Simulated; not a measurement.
**PN: a trial structure relaxed**

Aim: relax a trial structure of PN and see where it ends, then test the end with a random kick.

Program: an electronic-structure code. Level of theory: DFT PBE, scalar-relativistic, plane waves, PAW. These are calculated values, not measurements.

### 1 The structure to begin with

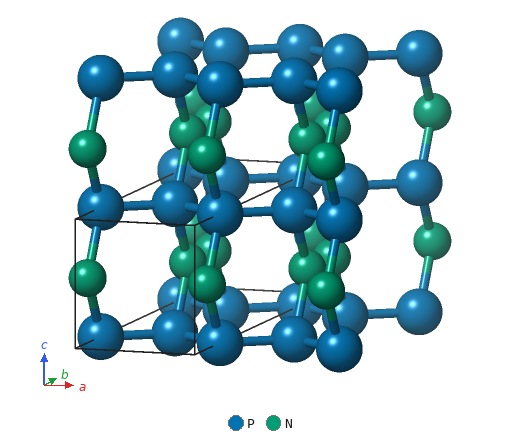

Start, viewed slightly off an axis; phosphorus blue, nitrogen teal. 2×1×2 cells are drawn. Atoms on the faces are drawn again on the opposite ones. The cell drawn here is the conventional one.

As a file:

```cif
data_structure
_symmetry_space_group_name_H-M 'Cmmm'
_symmetry_Int_Tables_number 65
_cell_length_a 2.6792
_cell_length_b 8.7831
_cell_length_c 2.7868
_cell_angle_alpha 90.000
_cell_angle_beta 90.000
_cell_angle_gamma 90.000
_cell_volume 65.58
loop_
_atom_site_label
_atom_site_type_symbol
_atom_site_symmetry_multiplicity
_atom_site_Wyckoff_symbol
_atom_site_fract_x
_atom_site_fract_y
_atom_site_fract_z
_atom_site_occupancy
P1 P 4 i 0.00000 0.80500 0.00000 1
N1 N 4 j 0.00000 0.90597 0.50000 1
```

A structure generator made this guess: 3-, 4-connected net, elements by coordination (Cmmm, No. 65). Its size is a rough estimate.

### 2 A first look at the guess

The input, input.yaml:

```yaml
crystal:
  lattice:
    - [1.3396219, -4.39152915, 0.0]
    - [1.3396219, 4.39152915, 0.0]
    - [0.0, 0.0, 2.78679091]
  atoms:
    - { symbol: P, position: [0.1949989, 0.8050011, 0.0] }
    - { symbol: P, position: [0.8050011, 0.1949989, 0.0] }
    - { symbol: "N", position: [0.09402612, 0.90597388, 0.5] }
    - { symbol: "N", position: [0.90597388, 0.09402612, 0.5] }
basis:
  ecutwfc: 420
kpoints:
  mp_grid: { grid: [6, 6, 6] }
hamiltonian:
  xc: pbe
scf:
  occupations: { method: gaussian, width: 0.1 }
  lower_state_search: "off"
output:
  forces: true
  stress: true
  eigenvalues: true
```

Started as:

```sh
dft run input.yaml --threads 1 --pin off --max-ram 2048MiB --backend cpu --events-out ev --progress --plain --runs-dir out
```

Output, cut to the lines that bear on the results:

```text
Warning: RAYON_NUM_THREADS=1 ignored (pool sized by the plan → 1); use --threads N
[...]
Pseudopotentials: kind: paw
Pseudopotential: P, paw, valence charge 5, recommended cutoff 420 eV (normal), P.paw
Pseudopotential: N, paw, valence charge 5, recommended cutoff 420 eV (normal), N.paw
Functional definition: PBE
[...]
Crystal: 4 atoms, lattice volume = 32.789 Å³
Basis set: ecut = 420 eV, 627 PW (Γ), exchange–correlation on 64×64×40 points (8 copies of the dense FFT grid, shifted against one another)
Bands: 14, of which v1, the nominal top of the filled ones, is band 10 counted from 1 (9 counted from 0)
Symmetry: 8 space group operations
Space group: Cmmm (ITA 65), of the structure as read, at distance tolerance 3.2e-5 Å
[...]
Free energy (F): -2266.568893 eV
[...]
E sigma→0 (E₀):  -2266.566310 eV
Entropy (-TS):   -0.005166 eV (-1.292 meV/atom)
Fermi energy:    15.271596 eV
[...]
--- Forces (eV/Å), atoms counted from 1 ---
  atom   1  P      0.00000000    23.92397307     0.00000000
  atom   2  P      0.00000000   -23.92397307     0.00000000
  atom   3  N      0.00000000     0.16916098     0.00000000
  atom   4  N      0.00000000    -0.16916098     0.00000000
[...]
--- Stress (GPa, compression-positive) ---
      285.586115       0.000000       0.000000
        0.000000     187.194884       0.000000
        0.000000       0.000000      19.083954
  P = ⅓ Tr σ = 163.9550 GPa (1639.550 kbar)
--- Band table (eV; the first three rows and the last of 52) ---
  k-point 0: bands = ["-8.5048", "-3.3786", "-0.8688", "5.8829", "8.1414", "8.5184", "8.8463", "11.2848", "12.0517", "15.4028", "15.6547", "16.1835", "16.5831", "20.8305"]
[...]
```

Wall time 1.1 s (1 thread of Intel Xeon 6975P-C (Granite Rapids), shared host); peak memory 0.37 GiB.

From the probe: pressure 164.0 GPa, largest force 23.92 eV/Å, gap on this mesh none (metal). A cheap, loose relaxation comes first.

### 3 Spin check on a coarse mesh

input.yaml: that of step 2 with these lines changed.

```diff
@@ -8,4 +8,4 @@
     - { symbol: P, position: [0.8050011, 0.1949989, 0.0] }
-    - { symbol: "N", position: [0.09402612, 0.90597388, 0.5] }
-    - { symbol: "N", position: [0.90597388, 0.09402612, 0.5] }
+    - { symbol: "N", position: [0.09402612, 0.90597388, 0.5], spin: 1.0 }
+    - { symbol: "N", position: [0.90597388, 0.09402612, 0.5], spin: 1.0 }
 basis:
@@ -23 +23,4 @@
   eigenvalues: true
+  populations: true
+magnetization:
+  spin_polarized: true
```

Started as:

```sh
dft run input.yaml --threads 1 --pin off --max-ram 2048MiB --backend cpu --events-out ev --progress --plain --runs-dir out
```

Output, cut to the lines that bear on the results:

```text
[...]
SCF converged after 15 iterations
Magnetization: 0.0000 μB (10.0000 up, 10.0000 down)
Absolute magnetization: 0.0000 μB (∫|ρ↑−ρ↓|, with the PAW one-centre terms)
Spin contamination: 0.0000 ħ² per cell (⟨S²⟩ above its minimum at these occupations)
[...]
--- Band table (eV; the first three rows and the last of 104) ---
  k-point 0 ↑: bands = ["-8.5048", "-3.3786", "-0.8688", "5.8829", "8.1414", "8.5185", "8.8462", "11.2847", "12.0518", "15.4028", "15.6547", "16.1835", "16.5830", "20.8305", "23.4765"]
[...]
--- Löwdin populations: 4 sites ---
  site symbol       q [e]    m [muB]
     0      P      3.9347     0.0000
     1      P      3.9347     0.0000
     2      N      5.7066     0.0000
     3      N      5.7066     0.0000
  spilling = 0.035869 (of n_electrons = 20.000000)
```

Run time: 3.9 s. Hardware: 1 thread of Intel Xeon 6975P-C (Granite Rapids), shared host; peak memory 0.37 GiB.

By site:

```
atom  Löwdin electrons
  P1              3.93
  P2              3.93
  N3              5.71
  N4              5.71
```

The Löwdin counts miss 0.72 of the 20 electrons, which the atomic orbitals do not span, so they are no charges.

The same cell is solved with trial moments on N. The largest site moment that stays is 0.00 μB and the cell's total 0.00 μB. The workflow keeps spin only above 0.25 μB on a site, so the next run goes without spin.

(Continued in part 2 of 4.)
